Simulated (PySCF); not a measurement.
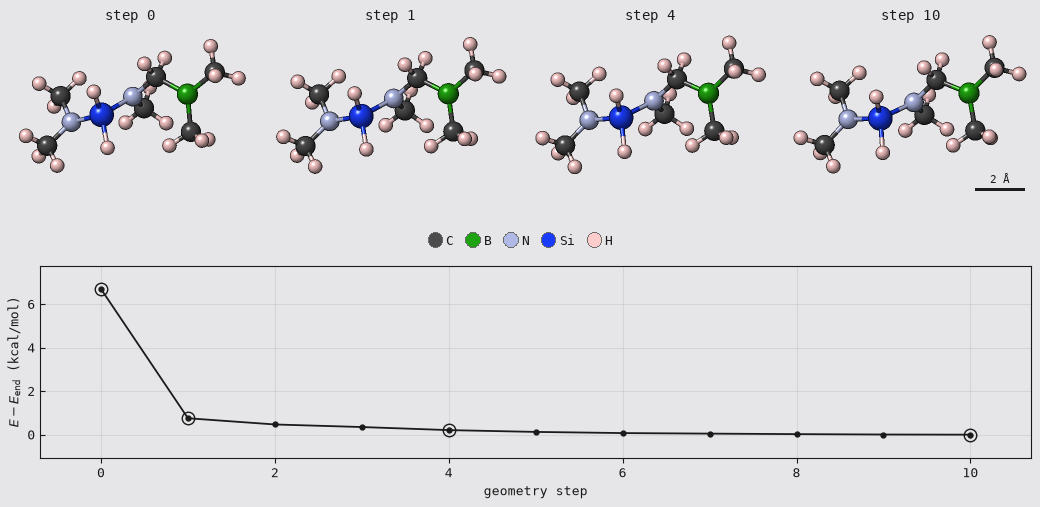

Frames of a relaxation of C₆H₁₉BN₂Si, marked on the history of the run. A ball-and-stick model, seen at a tilt.

The start comes from GFN2-xTB. Its atoms were then displaced at random by about 0.01 Å.

All numbers below come from PBE0-D3(BJ)/def2-SVP geometry optimisation, gas phase (PySCF). 

Describe the path.

An H atom moves most after the best rigid fit: 0.42 Å. By element the largest moves are H 0.42 Å, C 0.29 Å, N 0.26 Å, Si 0.15 Å, B 0.08 Å. Near-neighbour distances that change, for instance: H–Si 1.459 → 1.502 Å, C–H 1.065 → 1.100 Å, B–C 1.614 → 1.582 Å, C–H 1.078 → 1.109 Å. Among the angles between lasting bonds that change: H–C–H 105.6° → 110.0°, C–N–Si 120.1° → 123.9°, B–C–H 116.8° → 113.6°. Over 10 geometry steps the energy falls by 6.69 kcal/mol. From step 0 to 1: an H atom moves most (0.19 Å), energy −5.94 kcal/mol. From step 1 to 4: H atoms move most (0.20 Å), energy −0.55 kcal/mol. From step 4 to 10: an H atom moves most (0.18 Å), energy −0.21 kcal/mol.

```
step  E − E(0), kcal/mol
   0                0.00
   1               -5.94
   2               -6.22
   3               -6.34
   4               -6.48
   5               -6.57
   6               -6.62
   7               -6.65
   8               -6.67
   9               -6.69
  10               -6.69
```

Timing: the PBE0-D3(BJ)/def2-SVP geometry optimisation behind this (29 atoms in its input) needed 7 min of wall time on one thread of Arm Neoverse V1, with a peak memory of 1.1 GiB. The host was shared, so the time is rough.
